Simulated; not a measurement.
# BClH3P: interaction energy of a dimer with the counterpoise correction from a Python script

Aim: the interaction energy of a dimer with the counterpoise correction, for BClH3P, run from a script. SMILES: PBCl.

Computed with an electronic-structure code, driven from Python. Level of theory: Hartree-Fock/cc-pVDZ.

## 1. The system

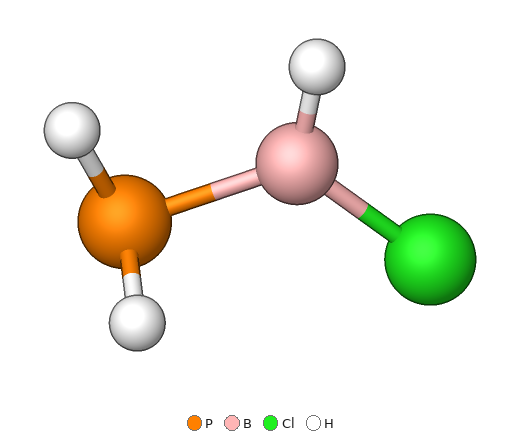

The structure that the script starts from, seen from a chosen angle (phosphorus orange, boron pink, chlorine green, hydrogen white).

The script holds or builds the structure itself.

## 2. The code

The input, dimer_bclh3p.py:

```python
'''Binding of a BClH3P dimer at a trial geometry.'''

import dft as az

FIRST = [
    ('P', (-1.0134, -0.307, -0.606)),
    ('B', (0.7656, 0.2177, -0.0774)),
    ('Cl', (2.1381, -1.0112, -0.1198)),
    ('H', (-1.2308, -1.1116, 0.5838)),
    ('H', (-1.6342, 0.8889, -0.0629)),
    ('H', (0.9747, 1.3232, 0.2823)),
]
SECOND = [
    ('P', (0.7109, 3.279, -1.5367)),
    ('B', (-0.8023, 4.1358, -2.3708)),
    ('Cl', (-1.3182, 5.8206, -1.8315)),
    ('H', (0.008, 3.0437, -0.2874)),
    ('H', (0.407, 1.9741, -2.0983)),
    ('H', (-1.4045, 3.5783, -3.2204)),
]

def energy(atoms, ghosts=()):
    molecule = az.Crystal.molecule()
    for symbol, xyz in atoms:
        molecule = molecule.atom(symbol, xyz)
    calc = (
        molecule.calculation()
        .basis(gaussian='cc-pVDZ')
        .functional('hf')
    )
    deck = calc.input()
    if ghosts:
        deck = deck.set(az.key.basis.gaussian.ghost_atoms, [{'symbol': s, 'position_ang': list(xyz)} for s, xyz in ghosts])
    return az.Session.from_dict(deck).plan().execute().report['free_energy_ev']


def main() -> None:
    # ghost atoms carry the functions of the partner
    both = energy(FIRST + SECOND)
    alone = energy(FIRST) + energy(SECOND)
    ghosted = energy(FIRST, SECOND) + energy(SECOND, FIRST)
    print(f'dimer {both:.6f} eV')
    print(f'interaction, uncorrected   {23.060548 * (both - alone):8.3f} kcal/mol')
    print(f'interaction, counterpoise  {23.060548 * (both - ghosted):8.3f} kcal/mol')
    print(f'basis-set superposition    {23.060548 * (alone - ghosted):8.3f} kcal/mol')


if __name__ == '__main__':
    main()
```

## 3. Running it

The run is started by

```
$ python dimer_bclh3p.py
```

What it wrote:

```text
dimer -44990.921745 eV
interaction, uncorrected      6.227 kcal/mol
interaction, counterpoise     6.551 kcal/mol
basis-set superposition       0.325 kcal/mol
```

Wall time 6 s (1 thread of Arm Neoverse V2, shared host); peak memory 0.35 GiB.

Lines on the test bed's own set-up are left out of the output.

## 4. The engine's runs

One row for each of the 5 runs:

| run | system | ghost atoms | energy (eV) | SCF cycles | CPU time (s) |
| --- | --- | --- | --- | --- | --- |
| 1 | B2Cl2H6P2 | not set | -44990.9217 | 12 | 2.5 |
| 2 | BClH3P | not set | -22495.5958 | 12 | 0.4 |
| 3 | BClH3P | not set | -22495.5959 | 12 | 0.4 |
| 4 | BClH3P | a list of 6 | -22495.6036 | 12 | 1.1 |
| 5 | BClH3P | a list of 6 | -22495.6022 | 12 | 1.1 |

Totals carry meaning only in balanced differences at one level of theory.

## 5. What came out

```
                        quantity           value
 interaction energy, uncorrected  6.227 kcal/mol
interaction energy, counterpoise  6.551 kcal/mol
                   runs compared               5
```

The pair is unbound at this geometry and level. Uncorrected it is 6.227 kcal/mol, with the counterpoise correction 6.551 kcal/mol; the difference, 0.32 kcal/mol, is the superposition error. The pose is repulsive. Reading the output:
- The dimer is a generated trial pose of unrelaxed monomers, not a minimum, so the figure is no binding energy, and the basis set is small.
- This level lacks the dispersion part of the attraction (electrostatics and induction are there), which can decide the sign where the interaction is weak.
